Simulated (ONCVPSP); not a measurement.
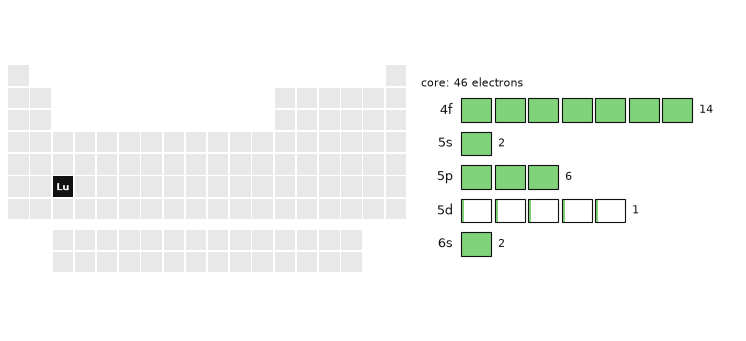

Left, the place of lutetium in the periodic table; right, the valence shells of the reference configuration: a box for each of the 2l + 1 orbitals, shaded by the share of the shell that is filled, with the electron count at the right.

Pseudopotential generation, with input and output: Lu

- system: lutetium (Lu, Z = 71), core [Kr] 4d10, reference valence 4f14 5s2 5p6 5d1 6s2, valence charge 25.
- method: ONCV potential, PBE, non-relativistic, made with ONCVPSP 4.0.1

### Input
```
# ATOM AND REFERENCE CONFIGURATION
# atsym  z   nc   nv     iexc    psfile
  Lu 71.00    9    5        4      upf
#
#   n    l    f
    1    0    2.00
    2    0    2.00
    2    1    6.00
    3    0    2.00
    3    1    6.00
    3    2   10.00
    4    0    2.00
    4    1    6.00
    4    2   10.00
    4    3   14.00
    5    0    2.00
    5    1    6.00
    5    2    1.00
    6    0    2.00
#
# PSEUDOPOTENTIAL AND OPTIMIZATION
# lmax
    3
#
#   l,   rc,      ep,       ncon, nbas, qcut
    0    2.50    0.00    4    8    5.40
    1    2.00    0.00    3    7    7.60
    2    3.15    0.00    5   10    5.40
    3    0.55    0.00    4    7   19.90
#
# LOCAL POTENTIAL
# lloc, lpopt,  rc(5),   dvloc0
    4    3    0.55    2.00
#
# VANDERBILT-KLEINMAN-BYLANDER PROJECTORs
# l, nproj, debl
    0    3    0.70
    1    3    1.30
    2    2    0.80
    3    1    1.00
#
# MODEL CORE CHARGE
# icmod, fcfact, rcfact
    3    5.50    1.60
#
# LOG DERIVATIVE ANALYSIS
# epsh1, epsh2, depsh
   -3.00    5.00    0.02
#
# OUTPUT GRID
# rlmax, drl
    6.00    0.01
#
# TEST CONFIGURATIONS
# ncnf
    4
# nvcnf
#   n    l    f
    5
    4    3   14.00
    5    0    2.00
    5    1    6.00
    5    2    1.00
    6    0    1.00
#
    5
    4    3   14.00
    5    0    2.00
    5    1    6.00
    5    2    1.00
    6    0    0.00
#
    5
    4    3   14.00
    5    0    2.00
    5    1    6.00
    5    2    0.00
    6    0    0.00
#
    5
    4    3   13.00
    5    0    2.00
    5    1    6.00
    5    2    0.00
    6    0    0.00
#
```

The log's header says scalar-relativistic, as this program prints it for non-relativistic runs too.

Run as:
```bash
oncvpspnr.x < Lu.dat > Lu.out
```

### The program's output (extracts)
```
ONCVPSP  (Optimized Norm-Conservinng Vanderbilt PSeudopotential)
scalar-relativistic version 4.0.1

#   n    l    f        energy (Ha)
    1    0    2.00    -2.1485694E+03
    2    0    2.00    -3.4960903E+02
    2    1    6.00    -3.3442541E+02
    3    0    2.00    -7.8519225E+01
    3    1    6.00    -7.1560951E+01
    3    2   10.00    -5.8595422E+01
    4    0    2.00    -1.5123396E+01
    4    1    6.00    -1.2274800E+01
    4    2   10.00    -7.1193709E+00
    4    3   14.00    -5.5992385E-01
    5    0    2.00    -1.8679975E+00
    5    1    6.00    -1.1068650E+00
    5    2    1.00    -9.6817091E-02
    6    0    2.00    -1.5059720E-01

Reference configufation results
  iterations    33
  all-electron total energy (Ha)   -1.38555838D+04

Begin loop to  construct optimized pseudo wave functions
and semi-local pseudopoentials for all angular momenta

   Wellstate for l =  0  n =  7
     eigenvalue =   0.5494
     asymptotic potential =   1.0494
     half-point radius =  5.5099

Calculating optimized projector #   1

 for l=   0

    Fraction of norm inside rc  0.988351
    Optimizing pswf for qcut=   5.41 a_B^-1,  ecut=  14.62 Ha
    Residual kinetic energy error=  7.77D-08 Ha

    Energy error per electron        Cutoff
         Ha          eV             Ha
         0.01000     0.27211        3.23
         0.00100     0.02721        6.24
         0.00010     0.00272        9.68
         0.00001     0.00027       11.55

Calculating optimized projector #   2

 for l=   0

    Fraction of norm inside rc  0.123180
    Optimizing pswf for qcut=   5.41 a_B^-1,  ecut=  14.62 Ha
    Residual kinetic energy error=  4.49D-07 Ha

    Energy error per electron        Cutoff
         Ha          eV             Ha
         0.01000     0.27211        2.53
         0.00100     0.02721        6.87
         0.00010     0.00272       10.34
         0.00001     0.00027       12.42

Calculating optimized projector #   3

 for l=   0

    Fraction of norm inside rc  0.188662
    Optimizing pswf for qcut=   5.41 a_B^-1,  ecut=  14.62 Ha
    Residual kinetic energy error=  2.58D-06 Ha

    Energy error per electron        Cutoff
         Ha          eV             Ha
         0.01000     0.27211        3.17
         0.00100     0.02721        9.03
         0.00010     0.00272       11.69
         0.00001     0.00027       13.66

   Wellstate for l =  1  n =  6
     eigenvalue =   0.1931
     asymptotic potential =   0.6931
     half-point radius =  4.2819

   Wellstate for l =  1  n =  7
     eigenvalue =   1.4931
     asymptotic potential =   1.9931
     half-point radius =  3.9810

Calculating optimized projector #   1

 for l=   1

    Fraction of norm inside rc  0.866586
    Optimizing pswf for qcut=   7.60 a_B^-1,  ecut=  28.89 Ha
    Residual kinetic energy error=  8.35D-08 Ha

    Energy error per electron        Cutoff
         Ha          eV             Ha
         0.01000     0.27211        6.60
         0.00100     0.02721       15.57
         0.00010     0.00272       20.03
         0.00001     0.00027       23.25

Calculating optimized projector #   2

 for l=   1

    Fraction of norm inside rc  0.089299
    Optimizing pswf for qcut=   7.60 a_B^-1,  ecut=  28.89 Ha
    Residual kinetic energy error=  5.48D-08 Ha

    Energy error per electron        Cutoff
         Ha          eV             Ha
         0.01000     0.27211        5.62
         0.00100     0.02721       13.56
         0.00010     0.00272       19.30
         0.00001     0.00027       23.06

Calculating optimized projector #   3

 for l=   1

    Fraction of norm inside rc  0.117056
    Optimizing pswf for qcut=   7.60 a_B^-1,  ecut=  28.89 Ha
    Residual kinetic energy error=  2.96D-07 Ha

    Energy error per electron        Cutoff
         Ha          eV             Ha
         0.01000     0.27211        6.75
         0.00100     0.02721       16.72
         0.00010     0.00272       21.55
         0.00001     0.00027       24.95

   Wellstate for l =  2  n =  7
     eigenvalue =   0.7032
     asymptotic potential =   1.2032
     half-point radius =  7.2053

Calculating optimized projector #   1

 for l=   2

    Fraction of norm inside rc  0.715061
    Optimizing pswf for qcut=   5.40 a_B^-1,  ecut=  14.57 Ha
    Residual kinetic energy error=  7.59D-08 Ha

    Energy error per electron        Cutoff
         Ha          eV             Ha
         0.01000     0.27211        6.69
         0.00100     0.02721        8.87
         0.00010     0.00272       10.71
         0.00001     0.00027       12.20

Calculating optimized projector #   2

 for l=   2

    Fraction of norm inside rc  0.164943
    Optimizing pswf for qcut=   5.40 a_B^-1,  ecut=  14.57 Ha
    Residual kinetic energy error=  3.81D-07 Ha

    Energy error per electron        Cutoff
         Ha          eV             Ha
         0.01000     0.27211        6.84
         0.00100     0.02721        9.26
         0.00010     0.00272       11.19
         0.00001     0.00027       12.86

Calculating optimized projector #   1

 for l=   3

    Fraction of norm inside rc  0.431487
    Optimizing pswf for qcut=  19.86 a_B^-1,  ecut= 197.30 Ha
    Residual kinetic energy error=  1.31D-01 Ha

    Energy error per electron        Cutoff
         Ha          eV             Ha
         0.01000     0.27211      581.30
         0.00100     0.02721      684.22
         0.00010     0.00272      921.04

Construct Vanderbilt / Kleinmman-Bylander projectors

B matrix Hermiticity error, ll=   0
   1   2    2.1956E-09
   1   3   -3.9095E-09
   2   3   -1.7058E-09

  Orthonormal projector coefficients  3.4366E+01  2.5379E+00  4.4513E-01

B matrix Hermiticity error, ll=   1
   1   2    6.1000E-09
   1   3   -1.9438E-08
   2   3   -7.2188E-10

  Orthonormal projector coefficients  2.5108E+01  2.3247E+00  2.7268E-01

B matrix Hermiticity error, ll=   2
   1   2   -4.7578E-09

  Orthonormal projector coefficients  8.1068E+00 -1.0595E+00

Model core correction analysis
  based on d2Exc/dn_idn_j

d2excae - all-electron derivatives

   -2.226397D-02   -9.543877D-03   -7.496151D-03   -2.322849D-03
   -6.946768D-04
   -9.543717D-03   -2.638543D-02   -2.425604D-02   -1.008935D-02
   -1.474175D-03
   -7.496021D-03   -2.425601D-02   -2.410381D-02   -1.284577D-02
   -2.277894D-03
   -2.322790D-03   -1.008918D-02   -1.284569D-02   -1.815864D-02
   -1.469751D-02
   -6.946253D-04   -1.473816D-03   -2.277247D-03   -1.469312D-02
   -2.600618D-02

d2excps - pseudofunction derivatives with no core correction

   -4.316729D-02   -1.797399D-02   -9.726535D-03   -2.254944D-03
   -1.261742D-03
   -1.797405D-02   -2.246942D-02   -2.177159D-02   -9.057326D-03
   -1.366561D-03
   -9.726429D-03   -2.177136D-02   -2.446566D-02   -1.309149D-02
   -2.148279D-03
   -2.254879D-03   -9.057085D-03   -1.309140D-02   -1.877769D-02
   -1.469152D-02
   -1.261705D-03   -1.366221D-03   -2.147636D-03   -1.468718D-02
   -2.599157D-02

rms 2nd derivative error    4.980727E-03

rmatch, rhocmatch    0.7406   31.0111

Teter function model core charge with specified parameters

d2excps - pseudofunction derivatives with core correction

   -2.714902D-02   -1.120040D-02   -6.672526D-03   -1.909233D-03
   -7.811472D-04
   -1.120038D-02   -1.668300D-02   -1.745169D-02   -8.322600D-03
   -1.042032D-03
   -6.672448D-03   -1.745154D-02   -2.081801D-02   -1.236064D-02
   -1.937862D-03
   -1.909172D-03   -8.322337D-03   -1.236044D-02   -1.855449D-02
   -1.465930D-02
   -7.810963D-04   -1.041665D-03   -1.937215D-03   -1.465495D-02
   -2.596560D-02

rms 2nd derivative error    3.072978E-03

Pseudoatom total energy -280.631985

Diagnostic tests using Vanderbilt-Kleinman-Bylander pseudopotentials
  1 or more projectors used as specified by nproj input data

   l    rcore       rmatch      e in        delta e   norm test  slope test

   0   2.5095535   2.5857490  -1.8679975   0.0000000   1.0000002   1.0000002
   0   2.5095535   2.5857490  -0.1505972   0.0000000   1.0000000   1.0000000
   0   2.5095535   2.5857490   0.5494028   0.0000000   1.0000000   1.0000000

   1   2.0112737   2.0723403  -1.1068650  -0.0000007   1.0000012   1.0000007
   1   2.0112737   2.0723403   0.1931350   0.0000047   0.9999964   0.9999964
   1   2.0112737   2.0723403   1.4931350   0.0000096   0.9999999   0.9999999

   2   3.1500665   3.2457093  -0.0968171   0.0000000   1.0000000   1.0000000
   2   3.1500665   3.2457093   0.7031829   0.0000000   1.0000000   1.0000000

   3   0.5524683   0.5692424  -0.5599239  -0.0000004   1.0000000   0.9999995

 Testing for bound ghosts
   n   l    E NL Schr. Eq   E Basis Diag.   E Cutoff

       0                      -21.307629     55.91  WARNING - GHOST(-)
   1   0       -1.867997       -1.867940     55.91
   2   0       -0.150597       -0.139858     55.91

       1                       -7.063480     75.07  WARNING - GHOST(-)
   2   1       -1.106866       -1.106833     75.07

       2                       -3.096564     55.85  WARNING - GHOST(-)
   3   2       -0.096817       -0.096274     55.85

   4   3       -0.559924       -0.435690    704.21

 Testing for highly-localized positive-energy ghosts
       l    <radius>/rc     E Basis Diag.   E Cutoff

       0        0.662710        6.390711     55.91  WARNING - GHOST(+)

Test configuration 0

   n   l     f        eae           eps        diff
   1   0  2.0000-2148.56942620
   2   0  2.0000 -349.60902763
   2   1  6.0000 -334.42540834
   3   0  2.0000  -78.51922510
   3   1  6.0000  -71.56095052
   3   2 10.0000  -58.59542237
   4   0  2.0000  -15.12339579
   4   1  6.0000  -12.27480050
   4   2 10.0000   -7.11937093
   4   3 14.0000   -0.55992385   -0.55992425   -3.99D-07
   5   0  2.0000   -1.86799747   -1.86799745    2.61D-08
   5   1  6.0000   -1.10686501   -1.10686572   -7.10D-07
   5   2  1.0000   -0.09681709   -0.09681709    0.00D+00
   6   0  2.0000   -0.15059720   -0.15059720    0.00D+00

    Total energies and differences
      AE_ref= -1.38555838D+04  AE_tst= -1.38555838D+04  dif=  0.00D+00
      PS_ref= -2.80631985D+02  PS_tst= -2.80631985D+02  dif= -6.71D-12
      PSP excitation error=  6.71D-12

Test configuration 1

   n   l     f        eae           eps        diff
   1   0  2.0000-2148.80674605
   2   0  2.0000 -349.84541038
   2   1  6.0000 -334.66186861
   3   0  2.0000  -78.75540218
   3   1  6.0000  -71.79714252
   3   2 10.0000  -58.83160668
   4   0  2.0000  -15.35965022
   4   1  6.0000  -12.51104762
   4   2 10.0000   -7.35557747
   4   3 14.0000   -0.79597591   -0.79754012   -1.56D-03
   5   0  2.0000   -2.10385309   -2.10440383   -5.51D-04
   5   1  6.0000   -1.34253767   -1.34263550   -9.78D-05
   5   2  1.0000   -0.31698491   -0.31693726    4.76D-05
   6   0  1.0000   -0.34078021   -0.34083215   -5.19D-05

    Total energies and differences
      AE_ref= -1.38555838D+04  AE_tst= -1.38553401D+04  dif=  2.44D-01
      PS_ref= -2.80631985D+02  PS_tst= -2.80388219D+02  dif=  2.44D-01
      PSP excitation error= -1.66D-05

Test configuration 2

   n   l     f        eae           eps        diff
   1   0  2.0000-2149.08818377
   2   0  2.0000 -350.12540845
   2   1  6.0000 -334.94201193
   3   0  2.0000  -79.03475307
   3   1  6.0000  -72.07652906
   3   2 10.0000  -59.11103721
   4   0  2.0000  -15.63928401
   4   1  6.0000  -12.79068723
   4   2 10.0000   -7.63519477
   4   3 14.0000   -1.07529512   -1.07913228   -3.84D-03
   5   0  2.0000   -2.38237641   -2.38364436   -1.27D-03
   5   1  6.0000   -1.61959993   -1.61983396   -2.34D-04
   5   2  1.0000   -0.57249017   -0.57232048    1.70D-04

    Total energies and differences
      AE_ref= -1.38555838D+04  AE_tst= -1.38548950D+04  dif=  6.89D-01
      PS_ref= -2.80631985D+02  PS_tst= -2.79943073D+02  dif=  6.89D-01
      PSP excitation error= -1.34D-04

Test configuration 3

psatom: WARNING lschvkbb convergence error n,l,iter=   3   2   4
ea(ii),et,emin,emax -1.051350E-01 -1.156485E-01 -1.156485E-01 -1.156485E-01
run_config: WARNING for fully non-local PS atom, stg. 1
 WARNING no output for configuration 4

Test configuration 4

psatom: WARNING lschvkbb convergence error n,l,iter=   3   2   3
ea(ii),et,emin,emax -9.681709E-02 -1.064988E-01 -1.064988E-01 -1.064988E-01
run_config: WARNING for fully non-local PS atom, stg. 1
 WARNING no output for configuration 5
```

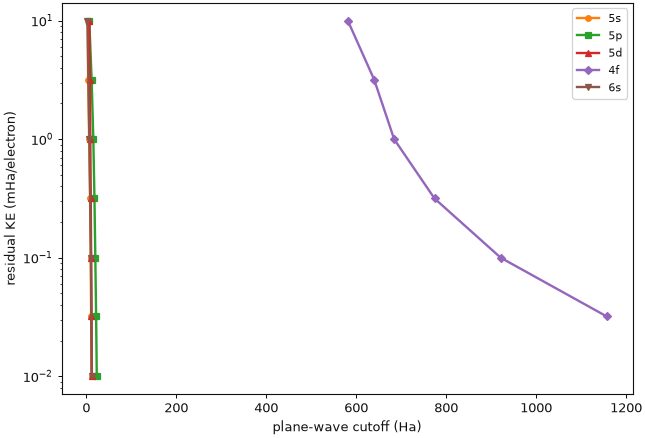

Residual kinetic energy of the pseudo-waves (the first of each channel, and further valence shells) beyond the plane-wave cutoff, as the generator prints it.

- Cutoffs for the occupied states: 684 Ha for 1 mHa and 921 Ha for 0.1 mHa per electron. The first is set by 4f.
- Hardest wave at 1 mHa per electron: 4f, with rc = 0.55 bohr and qcut = 19.9 1/bohr. The optimisation minimises, but can't always remove, the kinetic energy above qcut²/2 = 198.0 Ha, and a larger rc would as a rule soften the wave at some cost in transferability.
- Cutoffs for 1 mHa per electron: 4f: 684 Ha; 5p: 16 Ha; 5d: 8.9 Ha; 6s: 6.9 Ha; 5s: 6.2 Ha. The potential isn't sound: its ghost test gives GHOST(-) flagged for s at -579.8 eV, p at -192.2 eV, d at -84.3 eV; GHOST(+) flagged for s at 173.9 eV.

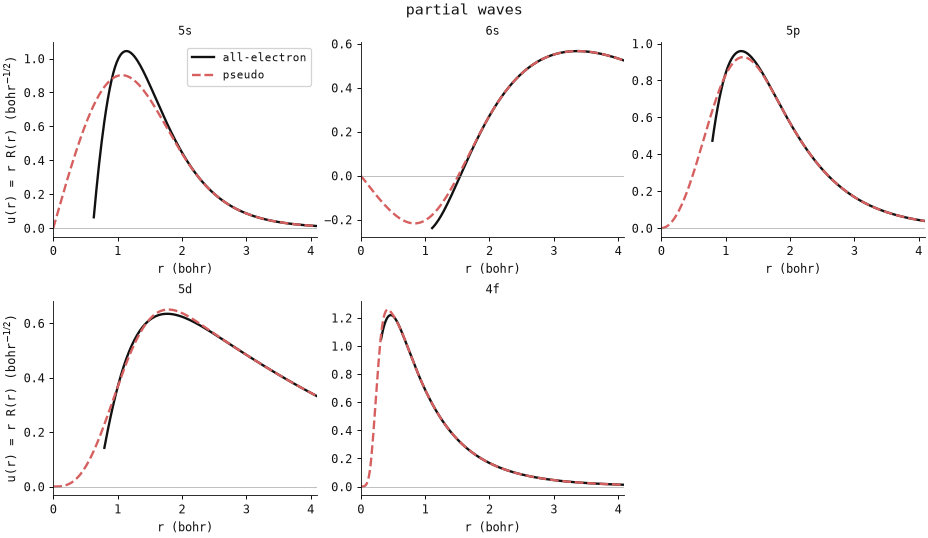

Partial waves u(r) = r R(r), all-electron (solid) and pseudo (dashed). The innermost oscillations of some all-electron curves aren't drawn. Reference configuration 4f14 5s2 5p6 5d1 6s2.

- Matching radii: 5s at 2.50 bohr; 6s at 2.50 bohr; 5p at 2.00 bohr; 5d at 3.15 bohr; 4f at 0.55 bohr. The curves merge smoothly, so the plot gives these only roughly.
- Nodes of the pseudo-waves: 5s has no node; 6s has a node at about 1.5 bohr; 5p has no node; 5d has no node; 4f has no node. A node in 6s is expected, since a lower shell of the same l is also in the valence and the two must stay orthogonal.

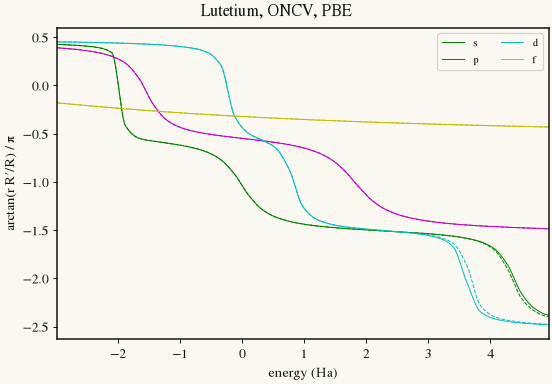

Unwrapped phase arctan(r R′/R) in units of π against energy, all-electron (solid) and pseudo (dashed); the pseudo phase is matched to the all-electron one at the reference energy. Here R(r) is the radial function. A near-vertical step is a level narrower than the spacing of the points behind the curves.

- Range over which the phases agree within 0.05 rad: s: up to about 4.1 Ha; p: over the whole range drawn; d: up to about 3.3 Ha; f: over the whole range drawn.
- First channel to depart above its reference energy: the d channel: its phase error passes 0.05 rad 3.4 Ha above its reference energy, against 4.3 Ha for s.
- Ghost states: the plot shows none: the two phases stay within 0.56 rad of each other in all channels drawn. The separate test gives: GHOST(-) flagged for s at -579.8 eV, p at -192.2 eV, d at -84.3 eV; GHOST(+) flagged for s at 173.9 eV. The bound ghosts lie below the range of the plot.

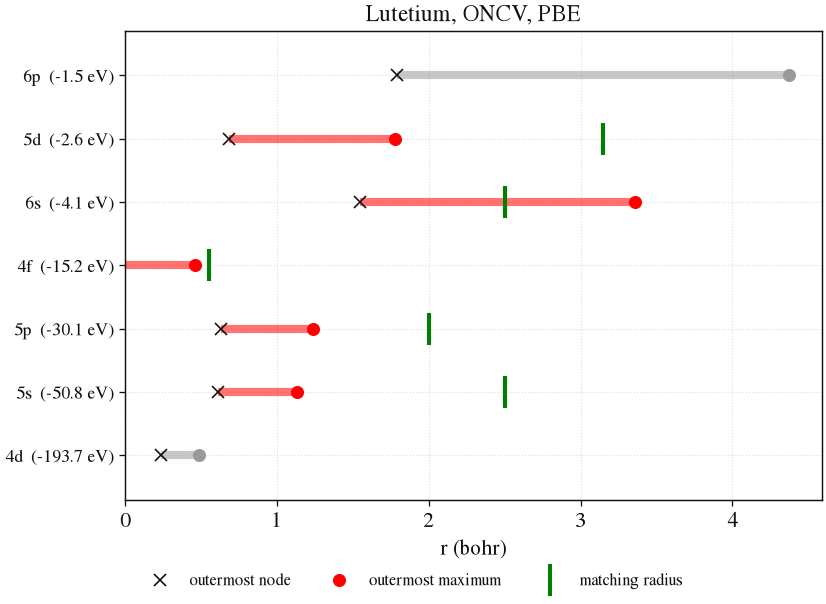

Outer shells of the all-electron reference atom: each bar runs from the outermost node (or the nucleus) to the outermost maximum of u(r); the tick is the radius chosen for the pseudo-wave. Shells without a tick have no pseudo-wave of their own. Levels, nodes and maxima are from ld1.x, non-relativistic.

- Radii against the shells: 5s: 2.50 bohr, outside the maximum; 5p: 2.00 bohr, outside the maximum; 4f: 0.55 bohr, outside the maximum; 6s: 2.50 bohr, between node and maximum; 5d: 3.15 bohr, outside the maximum.

### Results in brief

- outcome: generated, with a ghost state
- cutoffs needed: 684 Ha and 921 Ha (the cutoffs at which the residual kinetic energy of the hardest occupied pseudo-wave falls to 1 and 0.1 mHa per electron)
- ghost test: GHOST(-) flagged for s at -579.8 eV, p at -192.2 eV, d at -84.3 eV; GHOST(+) flagged for s at 173.9 eV
- configuration tests: 2 of 4 tests not solved
- rms error of d²Exc/dni dnj: 4.98 mHa without and 3.07 mHa with the model core
- largest excitation error among the tests solved: -3.6 meV (all-electron minus pseudo) for 4f14 5s2 5p6 5d1 6s0
- range over which the phases arctan(r R′/R) at the test radius agree within 0.05 rad (a looser test near the poles than one of phase shifts): s: up to about 4.1 Ha; p: over the whole range computed; d: up to about 3.3 Ha; f: over the whole range computed
- hardware: 1 CPU thread, shared host
- wall time: 3.9 s

### Remarks

The potential has a bound ghost state, so it can't be used as it stands. Warnings of the program, in the generation or the tests: psatom: WARNING lschvkbb convergence error n,l,iter= 3 2 3; psatom: WARNING lschvkbb convergence error n,l,iter= 3 2 4.
